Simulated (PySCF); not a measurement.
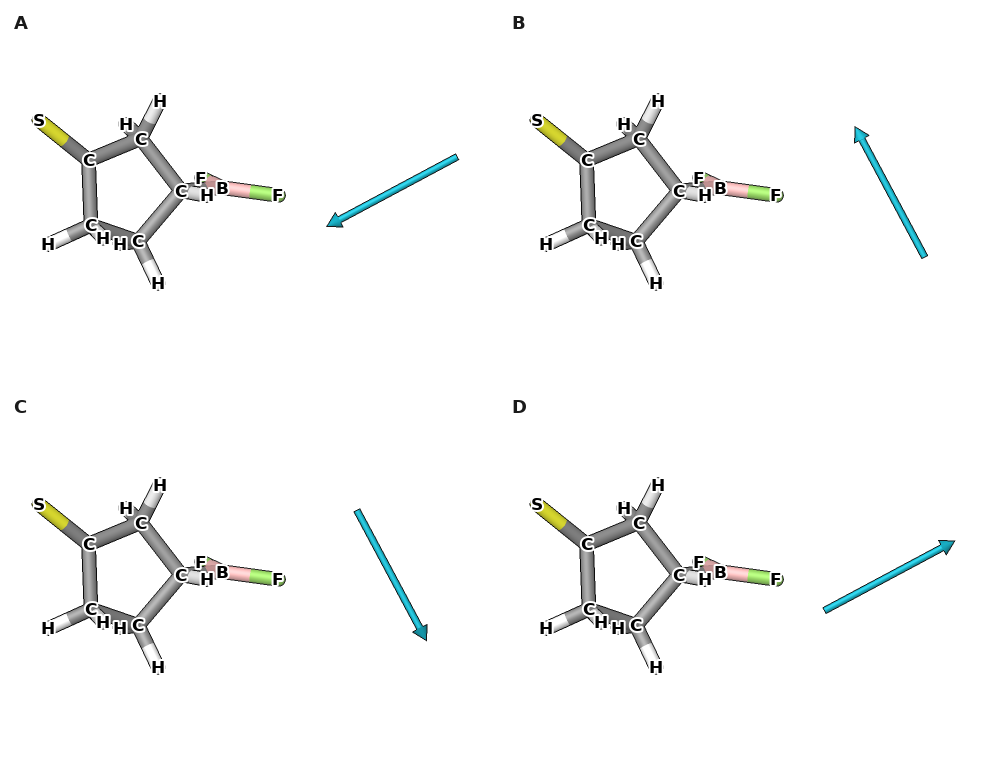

The same molecule four times, each with an arrow. Computed geometry: PBE0-D3(BJ)/def2-SVP optimisation. No frequency run is at hand to confirm it as a minimum. Level of theory: PBE0/def2-SVPD, gas phase (PySCF 2.14.0).

Question: Which arrow points along the dipole moment, from the negative to the positive end?

Answer: C. The dipole moment is 2.15 D.

Time and hardware: the TDDFT PBE0/def2-SVPD run behind this (16 atoms in its input) needed 70 s of wall time on one thread (processor not recorded).
